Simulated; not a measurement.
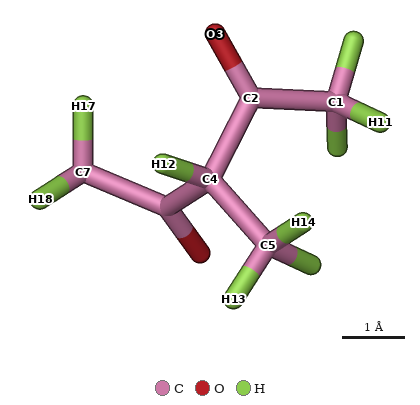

The input geometry (stick view, seen at a tilt; atoms are numbered from 1 in the order of the input).

## Geometry relaxation of C6H10O2 (part 1 of 2)

- system: C6H10O2
- method: HF/STO-3G, RHF

The geometry comes from this level: PBE0-D4/def2-TZVP. Figures and captions count atoms from 1; the log counts them from 0 in places.

### Input
```yaml
crystal:
  periodic: [false, false, false]
  atoms:
    - symbol: C
      position_ang: [-2.064270, -0.548380, 0.405820]
    - symbol: C
      position_ang: [-0.660470, -0.569390, 0.933390]
    - symbol: O
      position_ang: [-0.283020, -1.383580, 1.738680]
    - symbol: C
      position_ang: [0.316680, 0.461920, 0.363990]
    - symbol: C
      position_ang: [-0.301010, 1.815310, 0.062890]
    - symbol: C
      position_ang: [0.897850, -0.188120, -0.894740]
    - symbol: C
      position_ang: [2.063670, -1.103420, -0.677690]
    - symbol: O
      position_ang: [0.414150, 0.017210, -1.979130]
    - symbol: H
      position_ang: [-2.057240, -0.510230, -0.686790]
    - symbol: H
      position_ang: [-2.599020, -1.428940, 0.755840]
    - symbol: H
      position_ang: [-2.580110, 0.351950, 0.750390]
    - symbol: H
      position_ang: [1.115010, 0.538790, 1.105930]
    - symbol: H
      position_ang: [0.473010, 2.519890, -0.246760]
    - symbol: H
      position_ang: [-0.797050, 2.226010, 0.944540]
    - symbol: H
      position_ang: [-1.021600, 1.745290, -0.751330]
    - symbol: H
      position_ang: [2.276980, -1.669410, -1.582530]
    - symbol: H
      position_ang: [1.867290, -1.770710, 0.165460]
    - symbol: H
      position_ang: [2.939140, -0.504170, -0.407970]
basis:
  gaussian:
    orbitals: STO-3G
hamiltonian:
  xc: hf
relax:
  f_tol: 0.002
output: {orbitals: {seedname: orbitals}}
```

Machine: 4 threads of Arm Neoverse V2, 24 GiB of memory available, shared host.

Run as:
```bash
dft run run.yaml --threads 4 --pin off --max-ram 12180MiB --events-out events.jsonl --progress --plain --runs-dir runs
```

### What the program printed
```
The last accepted step is kept in runs//last_step.txt (removed where the run ends without a failure and the disk answers)
Functional definition: HF
  name "HF"
  exchange = exact_x
  correlation = 0
783 factors; integrals over basis functions are off by at most 1.4e-5 eV
mean field evaluation 1: about -10274.9601 eV, gradient 4.9e1 eV
mean field evaluation 2: about -10275.2779 eV, gradient 4.9e1 eV
mean field evaluation 4: about -10283.5117 eV, gradient 4.1e0 eV
mean field evaluation 8: about -10283.6374 eV, gradient 2.5e-2 eV
mean field -10283.63217619 eV, -377.9165119789 hartree, gradient 6.7e-5 eV, S^2 0.000000; 0 other end points of the search recorded, 0 dependent functions left out
the calculation of the forces begins
reference -10283.63217619 eV, -377.9165119789 hartree; 31, 31 occupied and 19, 19 virtual orbitals, 783 factors
relax step   1: F+E_penalty+E_count = -10283.63217619 eV  Δ(F+E_penalty+E_count) = +0.000e0 eV  max|allowed force component| = 1.672e0 eV/Å  Δτ_max = 0.0000 Å  (29 SCF iters, accepted)
these checks for a lower state are left out or cut short: starts, cluster_reference, orbital_swaps, neighbouring_geometries, increment
783 factors; integrals over basis functions are off by at most 1.3e-5 eV
mean field evaluation 16: about -10283.8073 eV, gradient 3.8e-4 eV
mean field -10283.80731631 eV, -377.9229482593 hartree, gradient 1.8e-5 eV, S^2 0.000000; 0 other end points of the search recorded, 0 dependent functions left out
[... from here on the field's lines of each further geometry are left out, up to the last ...]
relax step   2: F+E_penalty+E_count = -10283.80731631 eV  Δ(F+E_penalty+E_count) = -1.751e-1 eV  max|allowed force component| = 4.248e-1 eV/Å  Δτ_max = 0.0902 Å  (31 SCF iters, accepted)
relax step   3: F+E_penalty+E_count = -10283.81341139 eV  Δ(F+E_penalty+E_count) = -6.095e-3 eV  max|allowed force component| = 5.055e-1 eV/Å  Δτ_max = 0.0589 Å  (37 SCF iters, accepted)
relax step   4: F+E_penalty+E_count = -10283.81902121 eV  Δ(F+E_penalty+E_count) = -5.610e-3 eV  max|allowed force component| = 1.342e-1 eV/Å  Δτ_max = 0.0236 Å  (31 SCF iters, accepted)
relax step   5: F+E_penalty+E_count = -10283.82312646 eV  Δ(F+E_penalty+E_count) = -4.105e-3 eV  max|allowed force component| = 5.538e-2 eV/Å  Δτ_max = 0.0775 Å  (30 SCF iters, accepted)
relax step   6: F+E_penalty+E_count = -10283.82594175 eV  Δ(F+E_penalty+E_count) = -2.815e-3 eV  max|allowed force component| = 2.192e-1 eV/Å  Δτ_max = 0.1284 Å  (38 SCF iters, accepted)
relax step   7: F+E_penalty+E_count = -10283.82791055 eV  Δ(F+E_penalty+E_count) = -1.969e-3 eV  max|allowed force component| = 8.018e-2 eV/Å  Δτ_max = 0.0120 Å  (30 SCF iters, accepted)
relax step   8: F+E_penalty+E_count = -10283.82971747 eV  Δ(F+E_penalty+E_count) = -1.807e-3 eV  max|allowed force component| = 5.915e-2 eV/Å  Δτ_max = 0.0628 Å  (29 SCF iters, accepted)
relax step   9: F+E_penalty+E_count = -10283.83038839 eV  Δ(F+E_penalty+E_count) = -6.709e-4 eV  max|allowed force component| = 5.896e-2 eV/Å  Δτ_max = 0.0460 Å  (29 SCF iters, accepted)
relax step  10: F+E_penalty+E_count = -10283.82991282 eV  Δ(F+E_penalty+E_count) = +4.756e-4 eV  max|allowed force component| = 1.178e-1 eV/Å  Δτ_max = 0.0622 Å  (29 SCF iters, rejected (line search))
relax step  11: F+E_penalty+E_count = -10283.83072045 eV  Δ(F+E_penalty+E_count) = -3.321e-4 eV  max|allowed force component| = 3.347e-2 eV/Å  Δτ_max = 0.0307 Å  (30 SCF iters, accepted)
relax step  12: F+E_penalty+E_count = -10283.83097065 eV  Δ(F+E_penalty+E_count) = -2.502e-4 eV  max|allowed force component| = 7.323e-2 eV/Å  Δτ_max = 0.0639 Å  (29 SCF iters, accepted)
relax step  13: F+E_penalty+E_count = -10283.83090754 eV  Δ(F+E_penalty+E_count) = +6.311e-5 eV  max|allowed force component| = 7.496e-2 eV/Å  Δτ_max = 0.0249 Å  (29 SCF iters, rejected (line search))
relax step  14: F+E_penalty+E_count = -10283.83115288 eV  Δ(F+E_penalty+E_count) = -1.822e-4 eV  max|allowed force component| = 1.961e-2 eV/Å  Δτ_max = 0.0097 Å  (30 SCF iters, accepted)
relax step  15: F+E_penalty+E_count = -10283.83122093 eV  Δ(F+E_penalty+E_count) = -6.805e-5 eV  max|allowed force component| = 4.463e-3 eV/Å  Δτ_max = 0.0121 Å  (31 SCF iters, accepted)
relax step  16: F+E_penalty+E_count = -10283.83126379 eV  Δ(F+E_penalty+E_count) = -4.286e-5 eV  max|allowed force component| = 1.290e-2 eV/Å  Δτ_max = 0.0227 Å  (31 SCF iters, accepted)
relax step  17: F+E_penalty+E_count = -10283.83126275 eV  Δ(F+E_penalty+E_count) = +1.041e-6 eV  max|allowed force component| = 1.436e-2 eV/Å  Δτ_max = 0.0100 Å  (31 SCF iters, rejected (line search))
relax step  18: F+E_penalty+E_count = -10283.83127418 eV  Δ(F+E_penalty+E_count) = -1.039e-5 eV  max|allowed force component| = 2.959e-3 eV/Å  Δτ_max = 0.0049 Å  (32 SCF iters, accepted)
relax step  19: F+E_penalty+E_count = -10283.83127627 eV  Δ(F+E_penalty+E_count) = -2.096e-6 eV  max|allowed force component| = 1.620e-3 eV/Å  Δτ_max = 0.0045 Å  (32 SCF iters, accepted)
relax step  20: F+E_penalty+E_count = -10283.83127768 eV  Δ(F+E_penalty+E_count) = -1.413e-6 eV  max|allowed force component| = 2.071e-3 eV/Å  Δτ_max = 0.0032 Å  (32 SCF iters, accepted)
relax step  21: F+E_penalty+E_count = -10283.83127887 eV  Δ(F+E_penalty+E_count) = -1.183e-6 eV  max|allowed force component| = 3.144e-3 eV/Å  Δτ_max = 0.0051 Å  (32 SCF iters, accepted)
the calculation of the forces begins
reference -10283.83127971 eV, -377.9238288980 hartree; 31, 31 occupied and 19, 19 virtual orbitals, 783 factors
relax step  22: F+E_penalty+E_count = -10283.83127971 eV  Δ(F+E_penalty+E_count) = -8.383e-7 eV  max|allowed force component| = 1.587e-3 eV/Å  Δτ_max = 0.0009 Å  (32 SCF iters, accepted)
```

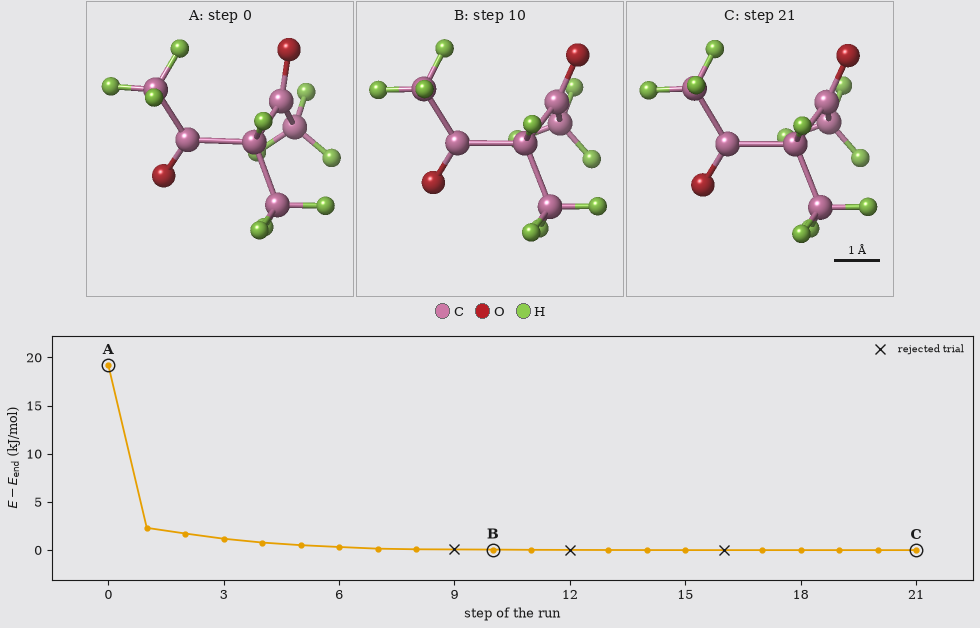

Frames of the relaxation (ball-and-stick view, seen at a tilt) above the curves, on which the letters mark them (the first geometry is step 0 here and step 1 in the log).

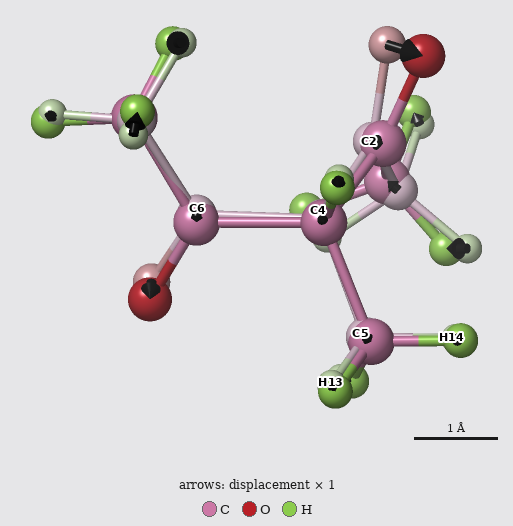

Start (faint) and end (solid) with the displacements as black arrows, at true length (ball-and-stick view, seen at a tilt). The two geometries are laid on each other by the best rigid fit. The atom that moves furthest after the best rigid fit is O3 (0.51 Å). Largest moves by element: O 0.51 Å, H 0.43 Å, C 0.17 Å. Among the contacts that change: C1–C2 1.500 → 1.543 Å, C2–C4 1.531 → 1.558 Å, C4–C5 1.518 → 1.544 Å, C2–O3 1.206 → 1.219 Å. Among the angles that change: C2–C4–C6 105.2° → 109.6°, C2–C4–C5 114.5° → 112.2°, C5–C4–H12 111.7° → 109.5°. Over 21 geometry steps the energy falls by 19.2 kJ/mol. Largest force component: 1.7 eV/Å at the start, 0.0016 eV/Å at the end. The line search rejected the trial steps at points 9, 12, 16 (counted from 0) and went back. (Atoms are counted from 1 in the order of the input.)

```
783 factors; integrals over basis functions are off by at most 1.4e-5 eV
mean field -10283.83127971 eV, -377.9238288980 hartree, gradient 2.2e-5 eV, S^2 0.000000; 1 other end points of the search recorded, 0 dependent functions left out
the calculation of the forces begins
reference -10283.83127971 eV, -377.9238288980 hartree; 31, 31 occupied and 19, 19 virtual orbitals, 783 factors
Total energy: -10283.83127971 eV, -377.9238288980 hartree
Atom 0 at    -1.990769    -0.694393     0.349846 Å, force    -0.000500    -0.000193     0.000210 eV/Å
Atom 1 at    -0.639874    -0.462092     1.058062 Å, force     0.001210     0.001587    -0.000629 eV/Å
Atom 2 at    -0.347397    -1.032410     2.095016 Å, force    -0.000176    -0.000324    -0.000007 eV/Å
Atom 3 at     0.349510     0.535212     0.383301 Å, force    -0.001191    -0.001407     0.001212 eV/Å
Atom 4 at    -0.300362     1.909200     0.111618 Å, force     0.000589     0.000071     0.000082 eV/Å
Atom 5 at     0.909416    -0.090921    -0.928239 Å, force     0.000146     0.001198     0.000888 eV/Å
Atom 6 at     1.964294    -1.199368    -0.734542 Å, force     0.000522    -0.000585    -0.000592 eV/Å
Atom 7 at     0.533870     0.268836    -2.029875 Å, force    -0.000619    -0.000026    -0.001558 eV/Å
Atom 8 at    -1.841315    -0.863364    -0.712294 Å, force     0.000030    -0.000088    -0.000129 eV/Å
Atom 9 at    -2.488450    -1.555483     0.783840 Å, force     0.000063     0.000077    -0.000032 eV/Å
Atom 10 at    -2.631739     0.174524     0.468941 Å, force     0.000187    -0.000096    -0.000052 eV/Å
Atom 11 at     1.182766     0.658125     1.074515 Å, force    -0.000012     0.000066    -0.000190 eV/Å
Atom 12 at     0.449027     2.611050    -0.241370 Å, force    -0.000102     0.000064     0.000002 eV/Å
Atom 13 at    -0.743751     2.309050     1.018826 Å, force    -0.000069     0.000034     0.000091 eV/Å
Atom 14 at    -1.070411     1.828835    -0.648419 Å, force    -0.000208    -0.000027    -0.000055 eV/Å
Atom 15 at     2.224184    -1.639023    -1.691933 Å, force     0.000109    -0.000133     0.000117 eV/Å
Atom 16 at     1.581142    -1.974105    -0.076487 Å, force    -0.000321    -0.000488     0.000393 eV/Å
Atom 17 at     2.859849    -0.783654    -0.280815 Å, force     0.000341     0.000268     0.000249 eV/Å
Dipole moment:     0.015542     0.070951     0.011197 e Å
```

### Trajectory as extended XYZ (Å, eV, eV/Å), 22 frames, from step=1 to step=22
```
18
Properties=species:S:1:pos:R:3:forces:R:3 step=1 energy=-10283.63218
C    -2.0643   -0.5484    0.4058   -1.5829   0.3636  -0.7181
C    -0.6605   -0.5694    0.9334    0.1582   0.5013  -0.0434
O    -0.2830   -1.3836    1.7387    0.4910  -1.1961   1.2296
C     0.3167    0.4619    0.3640    0.7819  -0.1327   0.7799
C    -0.3010    1.8153    0.0629   -0.2868   1.1622  -0.1139
C     0.8979   -0.1881   -0.8947   -0.2363   0.5109   0.2656
C     2.0637   -1.1034   -0.6777    1.5146  -0.8039   0.6291
O     0.4142    0.0172   -1.9791   -0.6349   0.2504  -1.6721
H    -2.0572   -0.5102   -0.6868   -0.0750  -0.2139   0.3202
H    -2.5990   -1.4289    0.7558   -0.0368   0.1558  -0.1671
H    -2.5801    0.3519    0.7504    0.0510  -0.3548  -0.0099
H     1.1150    0.5388    1.1059   -0.0790   0.2666  -0.2227
H     0.4730    2.5199   -0.2468   -0.1626  -0.1578   0.1003
H    -0.7971    2.2260    0.9445    0.0867  -0.0992  -0.2422
H    -1.0216    1.7453   -0.7513    0.1137  -0.0141   0.2100
H     2.2770   -1.6694   -1.5825    0.0268  -0.0092   0.2292
H     1.8673   -1.7707    0.1655    0.0389   0.0187  -0.3821
H     2.9391   -0.5042   -0.4080   -0.1686  -0.2478  -0.1921
18
Properties=species:S:1:pos:R:3:forces:R:3 step=2 energy=-10283.80732
C    -2.1214   -0.5629    0.4177   -0.3393   0.0927  -0.1715
C    -0.6904   -0.5613    0.9717    0.3527  -0.3390   0.2221
O    -0.3186   -1.3656    1.8142   -0.1590   0.2500  -0.1349
C     0.3175    0.4589    0.3634    0.1803   0.0427   0.1617
C    -0.2895    1.8408    0.0699   -0.1790   0.1971  -0.0873
C     0.9219   -0.1741   -0.9231   -0.4248   0.1242  -0.3759
C     2.1134   -1.1118   -0.6955    0.3371  -0.2008   0.0992
O     0.4463    0.0419   -2.0272    0.1950  -0.0496   0.2413
H    -2.1126   -0.5794   -0.6696    0.0564  -0.0010   0.0532
H    -2.6593   -1.4327    0.7784    0.0286  -0.0488   0.0442
H    -2.6569    0.3282    0.7345    0.0424  -0.0033   0.0089
H     1.1233    0.5697    1.0874    0.0157  -0.0489   0.0073
H     0.4883    2.5351   -0.2346    0.0199  -0.0437   0.0128
H    -0.7803    2.2489    0.9483    0.0072  -0.0354   0.0270
H    -1.0138    1.7791   -0.7352   -0.0205   0.0066  -0.0073
H     2.3392   -1.6694   -1.5977   -0.0205   0.0013  -0.0554
H     1.9003   -1.8089    0.1113   -0.0465   0.0412  -0.0379
H     2.9926   -0.5366   -0.4138   -0.0457   0.0148  -0.0074
18
Properties=species:S:1:pos:R:3:forces:R:3 step=3 energy=-10283.81341
C    -2.1292   -0.5566    0.4178   -0.0004  -0.0972  -0.1133
C    -0.6901   -0.5676    0.9712    0.0744   0.0053   0.5055
O    -0.3420   -1.3340    1.8579   -0.1132   0.1678  -0.2954
C     0.3227    0.4525    0.3636   -0.0923  -0.1734  -0.1212
C    -0.3006    1.8339    0.0715    0.0251  -0.0057   0.0130
C     0.9221   -0.1833   -0.9292    0.0449   0.3073  -0.2254
C     2.1284   -1.1168   -0.7066   -0.0394  -0.1139   0.0124
O     0.4707    0.0602   -2.0366    0.0578  -0.1132   0.2112
H    -2.1154   -0.6123   -0.6675   -0.0193   0.0126   0.0247
H    -2.6785   -1.4063    0.8116    0.0213   0.0185  -0.0042
H    -2.6434    0.3563    0.7068    0.0447  -0.0262   0.0017
H     1.1291    0.5606    1.0873    0.0122  -0.0113  -0.0087
H     0.4752    2.5300   -0.2317    0.0040   0.0126  -0.0073
H    -0.7879    2.2321    0.9562    0.0004  -0.0030   0.0167
H    -1.0289    1.7712   -0.7300    0.0063  -0.0184  -0.0066
H     2.3717   -1.6459   -1.6228   -0.0129   0.0206   0.0052
H     1.9024   -1.8368    0.0754    0.0214   0.0073  -0.0124
H     2.9938   -0.5372   -0.3948   -0.0349   0.0102   0.0042
18
Properties=species:S:1:pos:R:3:forces:R:3 step=4 energy=-10283.81902
C    -2.1217   -0.5644    0.4112    0.0277  -0.0279  -0.0029
C    -0.6895   -0.5543    0.9852    0.0711  -0.1082   0.1229
O    -0.3417   -1.3204    1.8701   -0.0720   0.1342  -0.1159
C     0.3242    0.4577    0.3657   -0.0544  -0.0288  -0.0515
C    -0.3002    1.8393    0.0746    0.0427  -0.0150   0.0317
C     0.9240   -0.1726   -0.9296   -0.0422   0.0314  -0.0659
C     2.1193   -1.1224   -0.7077   -0.0336   0.0005  -0.0119
O     0.4676    0.0649   -2.0349    0.0425  -0.0215   0.0964
H    -2.0942   -0.6198   -0.6736   -0.0035   0.0062   0.0174
H    -2.6638   -1.4209    0.8004    0.0131   0.0238  -0.0111
H    -2.6488    0.3425    0.6947    0.0053  -0.0239  -0.0114
H     1.1336    0.5658    1.0863    0.0092   0.0100  -0.0059
H     0.4748    2.5350   -0.2322   -0.0061   0.0161  -0.0054
H    -0.7840    2.2370    0.9616   -0.0015   0.0059   0.0013
H    -1.0313    1.7748   -0.7244    0.0074  -0.0118   0.0009
H     2.3548   -1.6530   -1.6251   -0.0064   0.0186   0.0144
H     1.8869   -1.8392    0.0750    0.0076   0.0037  -0.0091
H     2.9899   -0.5501   -0.3972   -0.0068  -0.0134   0.0062
18
Properties=species:S:1:pos:R:3:forces:R:3 step=5 energy=-10283.82313
C    -2.0969   -0.5902    0.3910    0.0263  -0.0078  -0.0020
C    -0.6817   -0.5372    1.0038   -0.0344   0.0195  -0.0260
O    -0.3446   -1.2694    1.9180   -0.0048   0.0052   0.0502
C     0.3277    0.4712    0.3749    0.0163   0.0277  -0.0017
C    -0.2926    1.8546    0.0861   -0.0298  -0.0005  -0.0004
C     0.9093   -0.1631   -0.9248    0.0208  -0.0094   0.0554
C     2.0906   -1.1321   -0.7132   -0.0122   0.0216  -0.0155
O     0.4455    0.0813   -2.0240    0.0089   0.0022  -0.0489
H    -2.0345   -0.6660   -0.6911   -0.0233  -0.0074   0.0182
H    -2.6324   -1.4492    0.7834    0.0132   0.0123  -0.0224
H    -2.6521    0.3103    0.6387    0.0159  -0.0120  -0.0018
H     1.1430    0.5819    1.0887    0.0136  -0.0267  -0.0200
H     0.4802    2.5471   -0.2337    0.0062  -0.0069  -0.0029
H    -0.7638    2.2595    0.9769   -0.0138  -0.0093  -0.0060
H    -1.0326    1.7876   -0.7051    0.0079   0.0106   0.0266
H     2.3191   -1.6532   -1.6374    0.0014  -0.0004   0.0126
H     1.8466   -1.8546    0.0603   -0.0015  -0.0170  -0.0096
H     2.9694   -0.5783   -0.3927   -0.0108  -0.0018  -0.0058
18
Properties=species:S:1:pos:R:3:forces:R:3 step=6 energy=-10283.82594
C    -2.0618   -0.6266    0.3620    0.0980   0.0663   0.0342
C    -0.6729   -0.5067    1.0345   -0.0671  -0.1365   0.0875
O    -0.3581   -1.1770    2.0061   -0.1157   0.1834  -0.2192
C     0.3350    0.4897    0.3855    0.0286   0.0206   0.0336
C    -0.2868    1.8746    0.1047   -0.0200   0.0042  -0.0141
C     0.8928   -0.1494   -0.9220    0.0713  -0.0453   0.1313
C     2.0526   -1.1493   -0.7254   -0.0297   0.0535   0.0004
O     0.4278    0.1127   -2.0159   -0.0074   0.0140  -0.1094
H    -1.9502   -0.7454   -0.7146   -0.0258   0.0123   0.1302
H    -2.5894   -1.4840    0.7676   -0.0061   0.0023  -0.0194
H    -2.6535    0.2688    0.5483    0.0909  -0.1151  -0.0191
H     1.1612    0.5998    1.0871    0.0069  -0.0278  -0.0231
H     0.4819    2.5642   -0.2313   -0.0038  -0.0117   0.0017
H    -0.7406    2.2828    1.0034   -0.0101  -0.0179  -0.0175
H    -1.0413    1.8069   -0.6728    0.0108   0.0156   0.0327
H     2.2780   -1.6489   -1.6623    0.0083  -0.0028   0.0213
H     1.7857   -1.8887    0.0252    0.0026   0.0014  -0.0283
H     2.9398   -0.6235   -0.3801   -0.0319  -0.0164  -0.0228
18
Properties=species:S:1:pos:R:3:forces:R:3 step=7 energy=-10283.82791
C    -2.0624   -0.6292    0.3643    0.0802   0.0420   0.0208
C    -0.6742   -0.5050    1.0337   -0.0640  -0.0506  -0.0041
O    -0.3622   -1.1672    2.0095   -0.0491   0.0703  -0.0660
C     0.3350    0.4896    0.3834    0.0216   0.0098   0.0054
C    -0.2868    1.8749    0.1046   -0.0099   0.0013  -0.0049
C     0.8959   -0.1475   -0.9240    0.0127  -0.0235   0.0483
C     2.0523   -1.1501   -0.7266   -0.0235   0.0354   0.0010
O     0.4368    0.1192   -2.0202    0.0143   0.0032  -0.0295
H    -1.9539   -0.7526   -0.7106   -0.0130   0.0102   0.0625
H    -2.5903   -1.4845    0.7734    0.0008  -0.0024  -0.0033
H    -2.6523    0.2661    0.5477    0.0445  -0.0588  -0.0102
H     1.1616    0.5979    1.0846    0.0028  -0.0181  -0.0077
H     0.4820    2.5657   -0.2286   -0.0024  -0.0071   0.0022
H    -0.7429    2.2800    1.0032   -0.0052  -0.0088  -0.0067
H    -1.0403    1.8092   -0.6734    0.0002   0.0075   0.0107
H     2.2817   -1.6463   -1.6640    0.0050  -0.0021   0.0051
H     1.7814   -1.8929    0.0187   -0.0007   0.0008  -0.0136
H     2.9386   -0.6274   -0.3756   -0.0143  -0.0090  -0.0098
```

Time and hardware: the run behind this (18 atoms in its input) needed 12 s of wall time on 4 threads of Arm Neoverse V2. The machine was shared with other jobs. The program was a development build.
